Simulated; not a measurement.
# Hf2Mo in the C11b ordering: electron–phonon coupling and resistivity, part 2 of 4

The plan: relax Hf2Mo in the C11b ordering, check its phonons, and, if the lattice is stable, compute its Eliashberg function and ρ(T).

DFT PBE, scalar-relativistic, plane waves, PAW.

So far. Step 2 (Rough relaxation): The largest force is now 0.0031 eV/Å and the largest stress component 0.15 GPa. Step 3 (Relaxation): The largest force is now 0.0011 eV/Å and the largest stress component 0.018 GPa. The relaxed cell has a = 3.388, c = 10.443 Å (conventional setting).

The structure was built from a prototype and need not be the compound's stable phase.

### Step 4. Relaxing tightly for phonons

Residual forces and stress shift phonon frequencies, so the cell is relaxed again, with tight thresholds and the mesh and smearing of this input.

input.yaml reads:

```yaml
crystal:
  lattice:
    - [3.3876391435, 0.0, 0.0]
    - [0.0, 3.3876391435, 0.0]
    - [1.6938195717, 1.6938195717, 5.2216057787]
  atoms:
    - { symbol: Mo, position: [0.0, 0.0, 0.0] }
    - { symbol: Hf, position: [0.6481630677, 0.6481630677, 0.7036738647] }
    - { symbol: Hf, position: [0.3518369323, 0.3518369323, 0.2963261353] }
kpoints:
  mp_grid: { grid: [8, 8, 8] }
hamiltonian:
  xc: pbe
scf:
  occupations: { method: methfessel_paxton, width: 0.2 }
output:
  forces: true
  stress: true
  eigenvalues: true
relax:
  adjacent_minimum: "off"
  f_tol: 0.001
  max_steps: 60
  cell: { stress_tol: 0.01 }
```

Launch:

```sh
> dft run input.yaml --threads 4 --pin off --max-ram 8192MiB --backend cpu --events-out ev --progress --plain --runs-dir out
```

Numbers of over 12 decimals in the logs are rounded to 6 here.

The program printed:

```text
[the first part of the log is left out]
  E_vxc        = -762.096468  (∫ρ·V_xc dr)
  E_paw        = -17058.070012  (= ΣΔE_a)
  E_vpaw       = 2697.773466  (= ΣTr[D̂ρ^β])
  E_aug_tail   = 0.000052  (compensation charges beyond the density's cutoff)
  E_ewald      = -11550.485558
  E_smearing   = 0.002141  (= −TS)
  E_closure    = 0.000000  (closes the sum)
  Σ components = -36398.750438   (vs F -36398.750438, Δ=0.00e0)
--- Forces (eV/Å), atoms counted from 1 ---
  atom   1  Mo     0.00000000    -0.00000000     0.00000000
[...]
-0.000000      -0.000000      -0.000501
  P = ⅓ Tr σ = -0.0008 GPa (-0.008 kbar)
--- Band table (eV; the first three rows and the last of 59) ---
[...]
--- Relaxed structure (4 steps of the walk, 3 accepted, 1 SCFs on fresh bases) ---
[...]
cell:  # Å, volume = 59.8045 Å³
    - [3.382988, 5.584336840587692e-19, 1.6197057591883436e-11]
    - [5.584336840575675e-19, 3.382988, 1.6197057842328846e-11]
    - [1.691494, 1.691494, 5.225561]
  atoms:
    - { symbol: Mo, position: [0, 0, 0] }
    - { symbol: Hf, position: [0.648254, 0.648254, 0.703493] }
    - { symbol: Hf, position: [0.351746, 0.351746, 0.296507] }
```

It took 11 s on 4 threads of Arm Neoverse V1, shared host; peak memory 0.47 GiB; 43 s of CPU time.

The steps of the relaxation:

| step | energy less that of the first step (eV) | largest force component (eV/Å) | pressure (GPa) | volume (Å³) |
| --- | --- | --- | --- | --- |
| 1 | 0.0000 | 0.0092 | -0.25 | 59.92 |
| 2 | 0.0004 | 0.0382 | 0.54 | 59.51 |
| 3 | -0.0002 | 0.0017 | 0.00 | 59.80 |
| 4 | -0.0002 | 0.0002 | 0.00 | 59.80 |
| 5 | -0.0002 | 0.0002 | 0.00 | 59.80 |

The log counts 1 steps on a newly chosen plane-wave basis, not all of them marked here; energy and pressure can jump at such steps. Relaxation step 2 was tried and not accepted.

| conventional cell, symmetrised | before | after | change |
| --- | --- | --- | --- |
| a (Å) | 3.388 | 3.383 | -0.1 % |
| b (Å) | 3.388 | 3.383 | -0.1 % |
| c (Å) | 10.443 | 10.451 | +0.1 % |
| volume (Å³/atom) | 19.97 | 19.93 | -0.2 % |

The relaxed structure:

```
Mo Hf
1.0
     3.38299    0.00000    0.00000
     0.00000    3.38299    0.00000
     1.69149    1.69149    5.22556
Mo Hf
1 2
Direct
  0.00000 0.00000 0.00000
  0.64825 0.64825 0.70349
  0.35175 0.35175 0.29651
```

Numbers from this step:

| Item | Value |
| --- | --- |
| pressure | -7.95e-4 GPa |
| volume per atom | 19.93 Å³ |

The largest force is now 1.6e-4 eV/Å and the largest stress component 9.4e-4 GPa, small enough for phonons.

### Step 5. Phonons by linear response: q 2×2×2, k 6×6×6

Couplings are defined for a stable lattice alone, so phonons come first.

input.yaml reads:

```yaml
crystal:
  lattice:
    - [3.3829883658, 0.0, 0.0]
    - [0.0, 3.3829883658, 0.0]
    - [1.6914941829, 1.6914941829, 5.2255613082]
  atoms:
    - { symbol: Mo, position: [0.0, 0.0, 0.0] }
    - { symbol: Hf, position: [0.6482537494, 0.6482537494, 0.7034925011] }
    - { symbol: Hf, position: [0.3517462506, 0.3517462506, 0.2965074989] }
kpoints:
  mp_grid: { grid: [6, 6, 6] }
hamiltonian:
  xc: pbe
scf:
  occupations: { method: methfessel_paxton, width: 0.2 }
output:
  eigenvalues: true
phonons:
  method: dfpt
  qmesh: [2, 2, 2]
  temperatures: { t_max: 1000, t_step: 50 }
  qpath:
    path:
      - [[0.0, 0.0, 0.0], [0.5, 0.5, 0.5], [0.5, 0.5, 0.75], [0.5, 0.0, 0.5], [0.0, 0.0, 0.0], [0.0, 0.0, 0.5], [0.44761039, 0.0, 0.7238052]]
      - [[0.55238961, 0.0, 0.2761948], [0.0, 0.0, 0.0]]
      - [[0.5, 0.5, 0.5], [0.55238961, 0.44761039, 0.5]]
      - [[0.44761039, 0.44761039, 0.94761039], [0.0, 0.0, 0.5]]
    npoints: 10
```

The program printed:

```text
Warning: phonons: the dynamical matrix that this run interpolates holds no multipole term above the dipole-dipole one, and a site of this crystal is no centre of inversion, so its interpolated transverse optical and acoustic branches and sound speeds can stay off near Gamma, and the density of states and the thermodynamics with them. What a run solves at a wave vector of phonons.qpoints, Gamma apart, where the deck admits one, is free of this, and under fd what a larger phonons.supercell samples
[...]
Crystal: 3 atoms, lattice volume = 59.805 Å³
Basis set: ecut = 420 eV, 1181 PW (Γ), exchange–correlation on 80×80×80 points (8 copies of the dense FFT grid, shifted against one another)
Bands: 40, of which v1, the nominal top of the filled ones, is band 33 counted from 1 (32 counted from 0)
Symmetry: 16 space group operations
k-points: 30 of 216
[...]
SCF iter   1: F=—  HF=-36398.743947 eV  |F-HF|=—  |Δ(HF+E_count)|=         —  Δρ=9.94e-3  dr2=1.66e-1  ethr=1.77e-3  ⟨swp⟩=4.3  Hψ=3643  notcnv=0
[...]
SCF iter  10: F=-36398.728941 eV  HF=-36398.728941 eV  |F-HF|=0.00e0  |Δ(HF+E_count)|=  4.37e-11  S|Δr|=    0.00e0  Δρ=5.71e-8  dr2=2.12e-12  ethr=1.00e-12  ⟨swp⟩=10.0  Hψ=6462  notcnv=0
SCF 1 converged in 10 iterations: F = -36398.728941 eV  dr2 = 2.12e-12
[...]
SCF iter   1: F=—  HF=-36398.728952 eV  |F-HF|=—  |Δ(HF+E_count)|=         —  Δρ=3.12e-7  dr2=5.11e-11  ethr=1.35e-8  ⟨swp⟩=3.4  Hψ=7340  notcnv=0
eigensolver tolerance schedule: the retry pair's looser diagonalisation over-reported the residual by 174718.73 of it (diagonalisation noise at 3.21 of the residual, at the tolerance the schedule requests for it); recorded, not acted on — ethr = c·dr2/N_el stays at c = 1.0e-1
[...]
SCF iter   2: F=—  HF=-36398.728941 eV  |F-HF|=—  |Δ(HF+E_count)|=   1.10e-5  S|Δr|=    0.00e0  Δρ=1.77e-7  dr2=1.37e-11  ethr=1.00e-12  ⟨swp⟩=3.4  Hψ=3178  notcnv=0
SCF iter   3: F=-36398.728941 eV  HF=-36398.728941 eV  |F-HF|=0.00e0  |Δ(HF+E_count)|=  7.28e-12  S|Δr|=    0.00e0  Δρ=1.15e-7  dr2=6.57e-12  ethr=1.00e-12  ⟨swp⟩=5.1  Hψ=3837  notcnv=0
SCF 2 converged in 3 iterations: F = -36398.728941 eV  dr2 = 6.57e-12
phonons: the bands overlap, so this run is a metal and interpolates without the dipole-dipole term. If the crystal is really an insulator or semiconductor, its LO-TO splitting is missing
NSCF: frozen V_eff on 30 k-points
[...]
DFPT response loops at q = (0, 0, 0) (fractional): preconditioner auto → Kerker (q_TF=auto, 2.773 Å⁻¹) (partly filled bands, converged f_vac=0.000); β = 1.00, the filter's whole step (`scf.mixing.beta` (0.50) is not read by the response loops under this deck's `scf.mixing.preconditioner`; to damp them name `kerker` or `kerker_dos`, under which they read `scf.mixing.beta`, and type it under 1.00, their step now; both keys bind the ground state too); Broyden in place of MSR1
[...]
SCF converged after 10 iterations
Stability not checked: this state was not tested for a lower state beside it, because cold or Methfessel-Paxton smearing, or corrected tetrahedra, fill the levels in a way that the test cannot read (fill_not_monotonic; see scf.lower_state_search)
Free energy (F): -36398.728941 eV
[...]
Internal energy: -36398.728440 eV  (E = F + TS)
E sigma→0 (E₀):  -36398.728815 eV
Entropy (-TS):   -0.000500 eV (-0.167 meV/atom)
Fermi energy:    19.895494 eV
[...]
--- Band table (eV; the first three rows and the last of 30) ---
  k-point 0: bands = [... 29 lower, 17.5844, 18.8758, 20.1643, 20.2360, 20.2360, 22.6600, 22.7582, 22.7582, ... 3 higher]
  k-point 1: bands = [... 29 lower, 17.2901, 19.2485, 20.2032, 20.2139, 20.2139, 21.9854, 21.9854, 23.0560, ... 3 higher]
  k-point 2: bands = [... 29 lower, 16.9373, 20.0991, 20.1706, 20.1706, 20.2869, 21.4614, 21.4614, 22.3316, ... 3 higher]
  k-point 29: bands = [... 29 lower, 18.5990, 18.8104, 18.9028, 19.2265, 20.6110, 21.2797, 22.4383, 22.4388, ... 3 higher]
--- Phonons (Γ-DFPT): 4 representative perturbations + reference (Σ response iterations 13) ---
  ASR residual: 1.744e-4 → 0.000e0 eV/Å²; symmetrization residual: 1.488e-6 eV/Å²
  ASR residual per site (eV/Å²): 1.74e-4 6.28e-5 6.28e-5
  Γ frequencies (cm⁻¹): 0.00 0.00 0.00 84.02 84.02 144.01 156.88 157.93 157.93
--- Phonons (arbitrary-q DFPT): 4 irreducible q on the 2×2×2 mesh ---
  q = [0.0000, 0.0000, 0.0000] (star 1, of the zone-centre solve; hermiticity 3.13e-7, symmetrization 2.77e-12): -0.00 0.00 0.00 84.02 84.02 144.01 156.88 157.93 157.93
  q = [0.0000, 0.0000, -0.5000] (star 1, 4 solved perturbations in 152 linear systems a pass and spin channel, the states on 46 of 216 k-point pairs; hermiticity 2.40e-5, symmetrization 7.19e-6): 46.67 46.67 69.38 69.38 80.01 114.87 131.50 160.62 160.62
  q = [0.0000, -0.5000, 0.0000] (star 4, 6 solved perturbations on 68 of 216 k-point pairs; hermiticity 8.65e-6, symmetrization 8.05e-6): -67.64 69.62 78.76 88.29 90.17 116.55 116.81 152.30 188.38
[...]
sum rule: each row above includes the acoustic sum rule's correction from the zone centre's row sums; it moved no ω² by more than (0.70 cm⁻¹)²
  mesh force constants: q→R imaginary residual 1.69e-17; ASR residual 1.744e-4 → 0.000e0 eV/Å²; symmetrization residual 2.665e-15 eV/Å²
  interpolated dispersion: 94 rows × 9 modes
  density of states and harmonic sums: on the 20×20×12 q-mesh, interpolated from the force constants of a 2×2×2 supercell (no non-analytic term)
  largest difference from the sums on the solved wave vectors: F 9.91e-2 eV, S 1.34e-4 and C_V 3.51e-5 eV/K
  zero-point energy: 0.055820 eV/cell   skipped modes (ω ≤ 0): 455, of them read as no rigid motion or as one in doubt: 452 (4.746e-1 modes/cell left out, lowest -73.74 cm⁻¹)   left out of the sums: 5.28e-2 of the cell's modes: C_V's classical limit lies that fraction below 3 k_B per atom; for a crystal, a wire or a layer, F and S can be off by more, and a phonons.interpolated_qmesh denser along its periods is the remedy for the sampling
```

Elapsed: 84 s, on 4 threads; peak memory 0.91 GiB; 5.3 min of CPU time.

Reading the cycles: dr2 is the Hartree energy of the density residual (eV), the measure of convergence; HF is the Harris–Foulkes estimate of the energy, which meets the free energy F at convergence.

This step gave:

- share of imaginary modes in the plain interpolation between solved wavevectors: 0.0519
- highest frequency, solved or plainly interpolated: 188.4 cm⁻¹

Solved on the 2×2×2 mesh alone; all other wavevectors are interpolated. Phonon branches along the path, in cm⁻¹:

| point | branch 1 | branch 2 | branch 3 | branch 4 | branch 5 | branch 6 | branch 7 | branch 8 | branch 9 |
| --- | --- | --- | --- | --- | --- | --- | --- | --- | --- |
| Γ | 0 | 0 | 0 | 84 | 84 | 144 | 157 | 158 | 158 |
| X | 30 | 47 | 75 | 82 | 85 | 107 | 132 | 180 | 181 |
| P | 54 | 60 | 60 | 85 | 85 | 88 | 139 | 181 | 181 |
| N | -68 | 70 | 79 | 88 | 90 | 116 | 117 | 152 | 188 |
| Γ | 0 | 0 | 0 | 84 | 84 | 144 | 157 | 158 | 158 |
| M | 47 | 47 | 69 | 69 | 80 | 115 | 132 | 161 | 161 |
| S | -74 | 74 | 83 | 86 | 98 | 108 | 117 | 151 | 188 |
| jump to S0 | -74 | 74 | 83 | 86 | 98 | 108 | 117 | 151 | 188 |
| Γ | 0 | 0 | 0 | 84 | 84 | 144 | 157 | 158 | 158 |
| jump to X | 30 | 47 | 75 | 82 | 85 | 107 | 132 | 180 | 181 |
| R | 19 | 50 | 76 | 82 | 87 | 107 | 131 | 180 | 181 |
| jump to G | 19 | 50 | 76 | 82 | 87 | 107 | 131 | 180 | 181 |
| M | 47 | 47 | 69 | 69 | 80 | 115 | 132 | 161 | 161 |

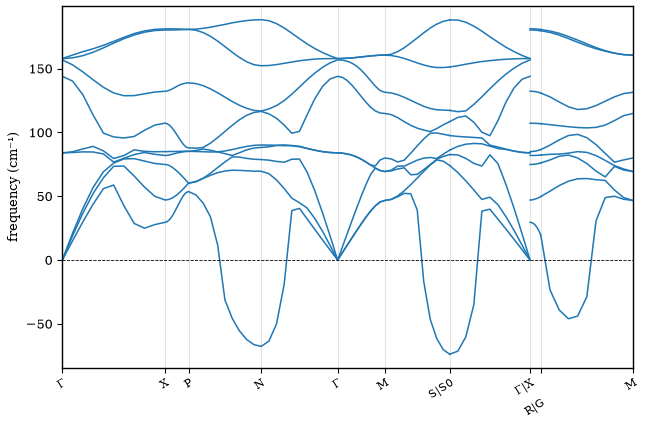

Phonon branches along the path.

Lowest modes at the softest wavevector of the mesh. The modes at q = (0.000, 0.500, 0.000) (shares of kinetic energy by element, %) (negative means imaginary):

| mode | frequency (cm⁻¹) | Mo % | Hf % |
| --- | --- | --- | --- |
| 1 | -67.6 | 92 | 8 |
| 2 | 69.6 | 0 | 100 |
| 3 | 78.8 | 0 | 100 |
| 4 | 88.3 | 1 | 99 |
| 5 | 90.2 | 4 | 96 |
| 6 | 116.5 | 0 | 100 |

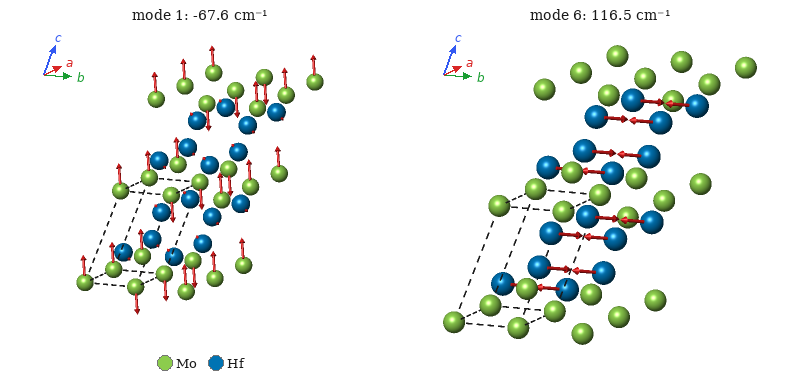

Displacement patterns of modes 1 and 6 at q = (0.000, 0.500, 0.000); arrows are exaggerated. 2×2×2 cells are drawn. The axes are those of the cell as run, not the conventional ones. Some periodic images of atoms are drawn too.

Among the solved wavevectors the lowest mode, translations apart, is -67.6 cm⁻¹, imaginary.

### Step 6. Phonons by linear response: q 2×2×2, k 8×8×8

An imaginary mode on so few k-points may come from the sampling, so the phonons are repeated with another k mesh.

Edit input.yaml of step 5 so:

```diff
@@ -10,3 +10,3 @@
 kpoints:
-  mp_grid: { grid: [6, 6, 6] }
+  mp_grid: { grid: [8, 8, 8] }
 hamiltonian:
```

The program printed:

```text
[...]
Crystal: 3 atoms, lattice volume = 59.805 Å³
Basis set: ecut = 420 eV, 1181 PW (Γ), exchange–correlation on 80×80×80 points (8 copies of the dense FFT grid, shifted against one another)
Bands: 40, of which v1, the nominal top of the filled ones, is band 33 counted from 1 (32 counted from 0)
Symmetry: 16 space group operations
k-points: 59 of 512
[...]
SCF iter   1: F=—  HF=-36398.764088 eV  |F-HF|=—  |Δ(HF+E_count)|=         —  Δρ=9.54e-3  dr2=1.52e-1  ethr=1.77e-3  ⟨swp⟩=4.2  Hψ=7167  notcnv=0
[...]
SCF iter  10: F=-36398.750438 eV  HF=-36398.750438 eV  |F-HF|=7.28e-12  |Δ(HF+E_count)|=  7.28e-12  S|Δr|=    0.00e0  Δρ=5.28e-8  dr2=1.99e-12  ethr=1.00e-12  ⟨swp⟩=9.8  Hψ=12508  notcnv=0
SCF 1 converged in 10 iterations: F = -36398.750438 eV  dr2 = 1.99e-12
[...]
SCF iter   4: F=-36398.750438 eV  HF=-36398.750438 eV  |F-HF|=7.28e-12  |Δ(HF+E_count)|=  7.28e-12  S|Δr|=    0.00e0  Δρ=1.12e-7  dr2=8.66e-12  ethr=1.00e-12  ⟨swp⟩=2.1  Hψ=3563  notcnv=0
SCF 2 converged in 4 iterations: F = -36398.750438 eV  dr2 = 8.66e-12
[...]
SCF converged after 10 iterations
[...]
Free energy (F): -36398.750438 eV
[...]
Internal energy: -36398.752579 eV  (E = F + TS)
E sigma→0 (E₀):  -36398.750973 eV
Entropy (-TS):   0.002141 eV (0.714 meV/atom)
Fermi energy:    19.915601 eV
[...]
--- Band table (eV; the first three rows and the last of 59) ---
  k-point 0: bands = [... 29 lower, 17.5861, 18.8792, 20.1600, 20.2328, 20.2328, 22.6632, 22.7616, 22.7616, ... 3 higher]
  k-point 1: bands = [... 29 lower, 17.3901, 19.0977, 20.1825, 20.2198, 20.2198, 22.1739, 22.1739, 22.8989, ... 3 higher]
  k-point 2: bands = [... 29 lower, 17.1029, 19.6398, 20.1888, 20.1888, 20.2393, 21.6866, 21.6866, 22.8105, ... 3 higher]
  k-point 58: bands = [... 29 lower, 18.5817, 18.9923, 18.9923, 18.9937, 20.9714, 20.9714, 22.4287, 22.4313, ... 3 higher]
[...]
ASR residual: 2.017e-4 → 0.000e0 eV/Å²; symmetrization residual: 6.984e-6 eV/Å²
  ASR residual per site (eV/Å²): 2.02e-4 6.27e-5 6.27e-5
  Γ frequencies (cm⁻¹): 0.00 0.00 0.00 90.12 90.12 140.33 147.34 148.05 148.05
--- Phonons (arbitrary-q DFPT): 4 irreducible q on the 2×2×2 mesh ---
[...]
interpolated dispersion: 94 rows × 9 modes
[...]
zero-point energy: 0.060128 eV/cell   skipped modes (ω ≤ 0): 3   left out of the sums: 6.94e-5 of the cell's modes: C_V's classical limit lies that fraction below 3 k_B per atom; for a crystal, a wire or a layer, F and S can be off by more, and a phonons.interpolated_qmesh denser along its periods is the remedy for the sampling
```

Run time: 2.6 min. Hardware: 4 threads; peak memory 1.4 GiB; 10 min of CPU time.

This step gave:

- zero point energy: 0.06013 eV/cell
- share of imaginary modes in the plain interpolation between solved wavevectors: 0
- highest frequency, solved or plainly interpolated: 193.0 cm⁻¹
- Debye temperature (second moment): 214 K

Solved on the 2×2×2 mesh alone; all other wavevectors are interpolated. The phonon branches at the labelled points (cm⁻¹):

| point | branch 1 | branch 2 | branch 3 | branch 4 | branch 5 | branch 6 | branch 7 | branch 8 | branch 9 |
| --- | --- | --- | --- | --- | --- | --- | --- | --- | --- |
| Γ | 0 | 0 | 0 | 90 | 90 | 140 | 147 | 148 | 148 |
| X | 63 | 72 | 81 | 89 | 94 | 116 | 135 | 182 | 183 |
| P | 71 | 71 | 80 | 93 | 93 | 105 | 140 | 182 | 182 |
| N | 47 | 82 | 86 | 89 | 102 | 123 | 123 | 146 | 193 |
| Γ | 0 | 0 | 0 | 90 | 90 | 140 | 147 | 148 | 148 |
| M | 36 | 36 | 62 | 62 | 81 | 121 | 121 | 153 | 153 |
| S | 22 | 85 | 87 | 96 | 109 | 111 | 126 | 144 | 192 |
| jump to S0 | 22 | 85 | 87 | 96 | 109 | 111 | 126 | 144 | 192 |
| Γ | 0 | 0 | 0 | 90 | 90 | 140 | 147 | 148 | 148 |
| jump to X | 63 | 72 | 81 | 89 | 94 | 116 | 135 | 182 | 183 |
| R | 62 | 73 | 82 | 89 | 95 | 116 | 134 | 182 | 182 |
| jump to G | 62 | 73 | 82 | 89 | 95 | 116 | 134 | 182 | 182 |
| M | 36 | 36 | 62 | 62 | 81 | 121 | 121 | 153 | 153 |

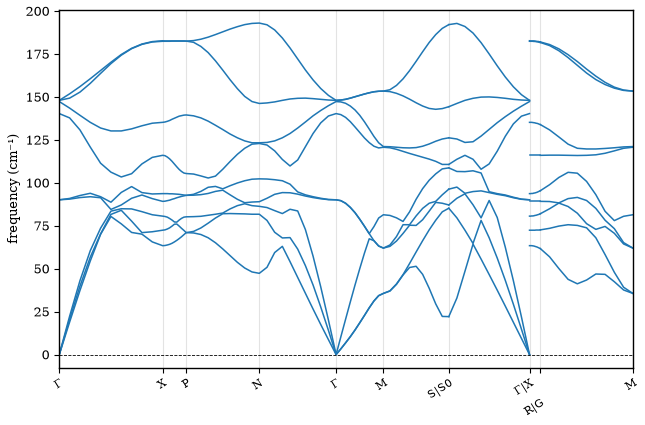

Phonon branches along the path.

Lowest modes at the softest wavevector of the mesh. The modes at q = (0.000, 0.000, 0.500) (shares of kinetic energy by element, %):

| mode | frequency (cm⁻¹) | Mo % | Hf % |
| --- | --- | --- | --- |
| 1 | 35.6 | 0 | 100 |
| 2 | 35.6 | 0 | 100 |
| 3 | 62.0 | 39 | 61 |
| 4 | 62.0 | 39 | 61 |
| 5 | 81.4 | 18 | 82 |
| 6 | 120.7 | 82 | 18 |

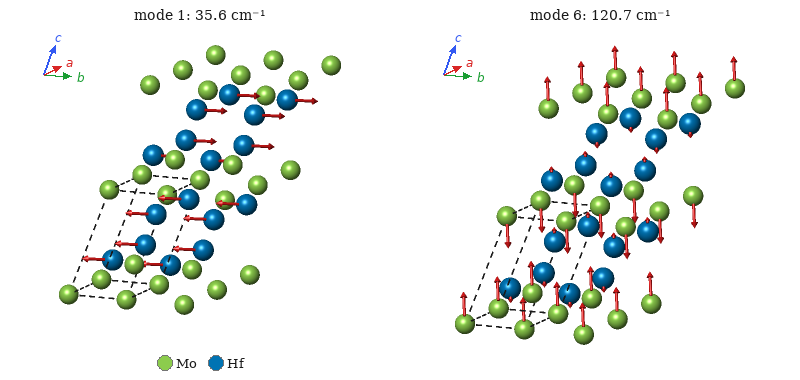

Displacement patterns of modes 1 and 6 at q = (0.000, 0.000, 0.500); arrows are exaggerated. 2×2×2 cells are drawn. The axes are those of the cell as run, not the conventional ones. Some periodic images of atoms are drawn too.

Among the solved wavevectors the lowest mode, translations apart, is 35.6 cm⁻¹, so these are real on this k mesh.

Between step 5 and this run (k-mesh 8×8×8) the value for the highest frequency, solved or plainly interpolated moves from 188 cm⁻¹ to 193 cm⁻¹ (+2 %).

[end of part 2 of 4]

[Logs are printed without paths, hosts, clocks, repeated set-up lines and the standing remarks that a program may print on its own settings, such as how far it seeks lower states.]

[Hosts, paths, dates, database ids (printed as entryN), source tags and the programs' standing remarks are cut or masked in the printed files.]
